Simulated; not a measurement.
## PbS₂: single-point calculation

The run: single-point calculation of PbS₂ (Fm-3m, 3 atoms in the cell). Method and program: DFT PBEsol, scalar-relativistic, plane waves, PAW, no spin polarisation.

It belongs to a series of runs on one base structure; here: volume × 0.888 of the coarse rest volume. Figures and captions count atoms from 1; the log counts them from 0 in places.

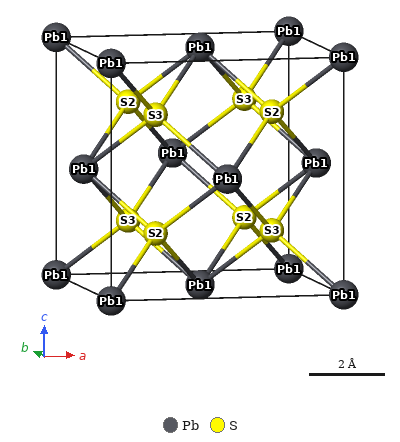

Figure 1. The input geometry (ball-and-stick view of the cell 4 times as large as that of the calculation, set on its symmetry axes, seen slightly off an axis; atoms are numbered from 1 in the order of the input). An atom can appear more than once, as a periodic image. Near neighbours in the periodic cell (some may lie outside the picture): Pb has 8 S at 2.77 Å; S has 4 Pb at 2.77 Å.

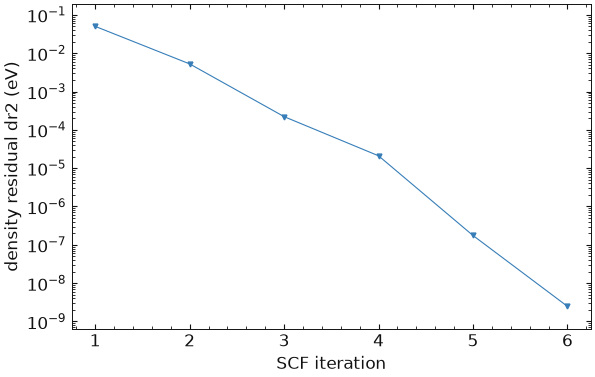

Figure 2. Convergence of the self-consistent field: density residual dr2 against the SCF iteration. The residual falls at every step.

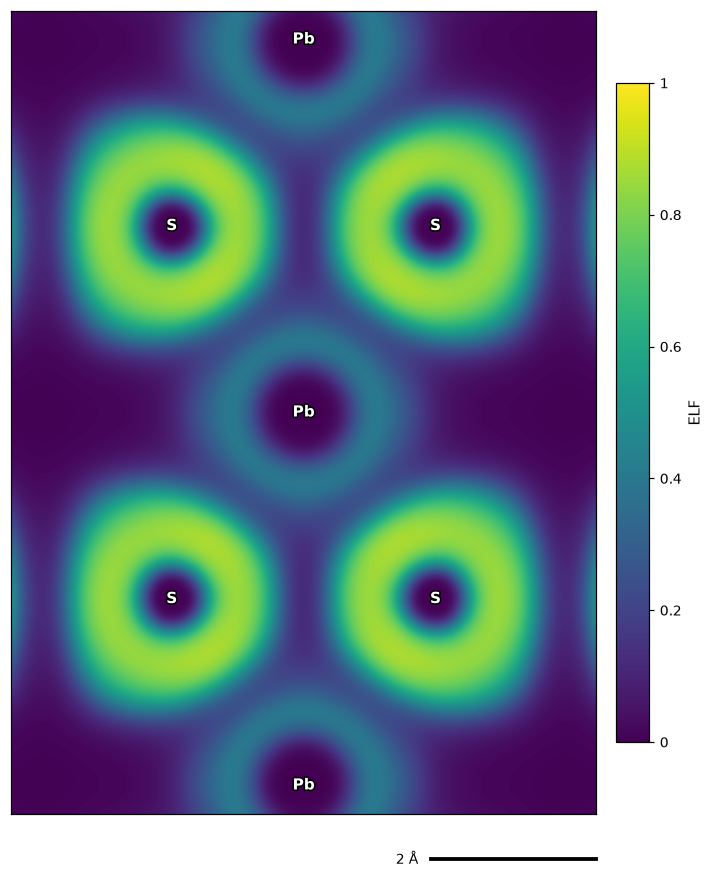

Figure 3. ELF on the (101) plane of the conventional cell. The section cuts through Pb and S sites. Pb–S (2.77 Å): the ELF peaks at about 0.85 in the valence shell of S, 0.8 Å from its nucleus, and drops to about 0.25 between the two atoms. The fields are those of the smooth PAW valence density.

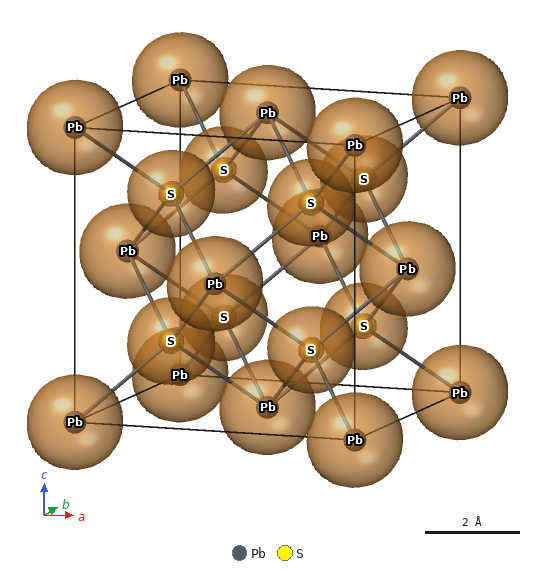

Figure 4. Isosurface of the valence charge density (pseudo) at 0.6 e/Å³ (orange), seen slightly off an axis. Sticks mark near contacts. The outline is the cell set on symmetry axes. At this value the density breaks into separate islands; it holds about 60 % of the electrons treated as valence (semicore included). It is pinched off along the Pb–S (2.77 Å) contacts. On the grid the lowest density along these lines, outside the cores, is 0.31 e/Å³ (Pb–S, 2.77 Å).

These pictures come from the run below.

Input
```yaml
crystal:
  lattice:
    - [0.0, 3.194, 3.194]
    - [3.194, 0.0, 3.194]
    - [3.194, 3.194, 0.0]
  atoms:
    - { symbol: Pb, position: [0.0, 0.0, 0.0] }
    - { symbol: S, position: [0.25, 0.25, 0.25] }
    - { symbol: S, position: [0.75, 0.75, 0.75] }
basis:
  ecutwfc: 420
kpoints:
  mp_grid: { grid: [12, 12, 12] }
hamiltonian:
  xc: pbesol
scf:
  occupations: { method: fermi_dirac, width: 0.15 }
output:
  forces: true
  stress: true
  eigenvalues: true
  write_density: true
  write_potential: true
  elf: true
  volumetric_format: npy
```

Command:
```bash
dft run input.yaml --threads 1 --pin off --max-ram 1228MiB --backend cpu --events-out ev --progress --plain --runs-dir out
```

Output
```
Engine: dft, aarch64-unknown-linux-gnu
Pseudopotentials: kind: paw
Pseudopotential: Pb, paw, valence charge 14, recommended cutoff 420 eV (normal), Pb.paw
Pseudopotential: S, paw, valence charge 6, recommended cutoff 420 eV (normal), S.paw
Functional definition: PBEsol
  exchange = pbesol_x
  correlation = pbesol_c
Crystal: 3 atoms, lattice volume = 65.168 Å³
Basis set: ecut = 420 eV, 1243 PW (Γ), exchange–correlation on 64×64×64 points (8 copies of the dense FFT grid, shifted against one another)
Bands: 17, of which v1, the nominal top of the filled ones, is band 13 counted from 1 (12 counted from 0)
Symmetry: 48 space group operations
Space group: Fm-3m (ITA 225), of the structure as read, at distance tolerance 4.0e-5 Å
k-points: 72 of 1728
Non-local potential: Pb, projectors of the file, l = 0: 2, l = 1: 2, l = 2: 2, l = 3: 2
Non-local potential: S, projectors of the file, l = 0: 2, l = 1: 2, l = 2: 2
PAW form: soft (Blöchl's): semilocal exchange-correlation on the pseudo side does not see the compensation charge
PAW frozen core: Pb, regenerated for the run's functional, and the local potential with it (the file was generated under x = pbe(κ = 0.804, μ = 0.2195149727645171), c = pbe(β = 0.06672455060314922))
PAW frozen core: S, regenerated for the run's functional, and the local potential with it (the file was generated under x = pbe(κ = 0.804, μ = 0.2195149727645171), c = pbe(β = 0.06672455060314922))
PAW one-centre angular grid: Pb, 590 points (default); XC on 64 Gauss nodes
PAW one-centre angular grid: S, 110 points (default); XC on 64 Gauss nodes
Initial density: superposition of atomic densities (neutral atoms: chi_scale 0, normalization atom), corrected by the library's trained network
Initial wavefunctions: pseudopotential atomic-orbital guess
Functional: x = pbesol(κ = 0.804, μ = 0.12345679012345678), c = pbesol(β = 0.046)
SCF iter   1: F=—  HF=-13523.898131 eV  |F-HF|=—  |Δ(HF+E_count)|=         —  Δρ=7.67e-3  dr2=5.01e-2  ethr=1.77e-3  ⟨swp⟩=6.5  Hψ=6953  notcnv=0
preconditioner: auto → LDOS  [metal: Δε(μ)=0.013 eV  Ē_g=13.536 eV  σ=0.150 eV  W_gap=0.02  n_scr=14 (ndim 8)  ℏωp=23.5 eV  f_vac=0.036  D(μ)=3.32/eV (n_scr^D=26)  β→1.0]
SCF iter   2: F=—  HF=-13523.882404 eV  |F-HF|=—  |Δ(HF+E_count)|=   1.57e-2  Δρ=2.29e-3  dr2=5.25e-3  ethr=1.93e-4  ⟨swp⟩=1.8  Hψ=2254  notcnv=0
SCF iter   3: F=—  HF=-13523.881281 eV  |F-HF|=—  |Δ(HF+E_count)|=   1.12e-3  Δρ=7.49e-4  dr2=2.21e-4  ethr=2.02e-5  ⟨swp⟩=2.8  Hψ=2417  notcnv=0
SCF iter   4: F=—  HF=-13523.881235 eV  |F-HF|=—  |Δ(HF+E_count)|=   4.64e-5  Δρ=1.85e-4  dr2=2.10e-5  ethr=8.50e-7  ⟨swp⟩=2.3  Hψ=2082  notcnv=0
SCF iter   5: F=—  HF=-13523.881213 eV  |F-HF|=—  |Δ(HF+E_count)|=   2.20e-5  Δρ=1.97e-5  dr2=1.75e-7  ethr=8.07e-8  ⟨swp⟩=2.1  Hψ=2013  notcnv=0
SCF iter   6: F=-13523.881213 eV  HF=-13523.881213 eV  |F-HF|=1.72e-9  |Δ(HF+E_count)|=   1.35e-7  Δρ=2.51e-6  dr2=2.48e-9  ethr=3.85e-10  ⟨swp⟩=11.4  Hψ=10248  notcnv=0
SCF 1 converged in 6 iterations: F = -13523.881213 eV  dr2 = 2.48e-9
  greatest PAW one-centre occupation: 0.981 electrons in one spin orbital (limit 2), on the Pb atom at site 0 (counted from 0), in its partial waves of l = 2
SCF converged after 6 iterations
Free energy (F): -13523.881213 eV
Harris-Foulkes:  -13523.881213 eV  (|F-HF|=1.72e-9)
Internal energy: -13523.642951 eV  (E = F + TS)
E sigma→0 (E₀):  -13523.762082 eV
Entropy (-TS):   -0.238261 eV (-79.420 meV/atom)
Fermi energy:    8.384389 eV
--- Per-component energies (eV) ---
  E_band       = -33.626844
  E_kinetic    = 504.920748
  E_local      = -1358.412056  (includes V_loc(G=0)·N_el)
  E_nonlocal   = 412.068108
  E_hartree    = 531.946322
  E_xc         = -410.931731
  E_vxc        = -307.179200  (∫ρ·V_xc dr)
  E_paw        = -11426.396084  (= ΣΔE_a)
  E_vpaw       = -348.916589  (= ΣTr[D̂ρ^β])
  E_aug_tail   = 0.000054  (compensation charges beyond the density's cutoff)
  E_ewald      = -1777.024328
  E_core_change = 0.186015  (= ΣΔE_core)
  E_smearing   = -0.238261  (= −TS)
  E_closure    = 0.000000  (closes the sum)
  Σ components = -13523.881213   (vs F -13523.881213, Δ=0.00e0)
--- Forces (eV/Å), atoms counted from 1 ---
  atom   1  Pb     0.00000000     0.00000000     0.00000000
  atom   2  S     -0.00000000    -0.00000000    -0.00000000
  atom   3  S     -0.00000000    -0.00000000     0.00000000
  max |Σ_I F_I| component: 1.11e-16 eV/Å
--- Stress (GPa, compression-positive) ---
        8.971422      -0.000000      -0.000000
       -0.000000       8.971422       0.000000
       -0.000000       0.000000       8.971422
  P = ⅓ Tr σ = 8.9714 GPa (89.714 kbar)
--- Band table (eV; the first three rows and the last of 72) ---
  k-point 0: bands = ["-7.9872", "-7.9872", "-7.9872", "-7.8702", "-7.8702", "-6.1869", "-2.3601", "4.3694", "5.6494", "5.6494", "5.6494", "6.9548", "6.9548", "6.9548", "10.7614", "10.7614", "10.7614"]
  k-point 1: bands = ["-7.9943", "-7.9848", "-7.9848", "-7.8702", "-7.8702", "-6.1271", "-2.3869", "3.9545", "5.4983", "5.5915", "5.5915", "6.9269", "6.9269", "7.5052", "10.8716", "10.8834", "10.8834"]
  k-point 2: bands = ["-8.0152", "-7.9788", "-7.9788", "-7.8699", "-7.8699", "-5.9462", "-2.4845", "3.1001", "5.4229", "5.4493", "5.4493", "6.8376", "6.8376", "8.2986", "11.2432", "11.2432", "11.3462"]
  k-point 71: bands = ["-8.0525", "-8.0525", "-7.9201", "-7.8827", "-7.8612", "-3.6768", "-3.6768", "-0.7244", "3.0518", "5.5568", "5.5568", "8.1646", "8.6530", "8.8676", "12.6412", "14.2494", "14.2494"]
```

Key numbers

| quantity | value |
| --- | --- |
| outcome | converged |
| space group (tolerance 0.01 Å) | Fm-3m (225) |
| electrons treated | 26 |
| free energy | −13523.8812 eV |
| Fermi energy | 8.384 eV |
| gap on the k-point mesh | none (metallic) |
| pressure | 8.97 GPa |
| largest force (length of the vector) | under 0.001 eV/Å |
| hardware | 1 thread of Arm Neoverse N1, 54 GiB of memory available, shared host |
| wall time | 12 s |
| peak memory | 0.35 GiB |

Spin–orbit coupling is left out, which matters for Pb. The cell is under a pressure of 9.0 GPa at this level, so it is not at its equilibrium volume.
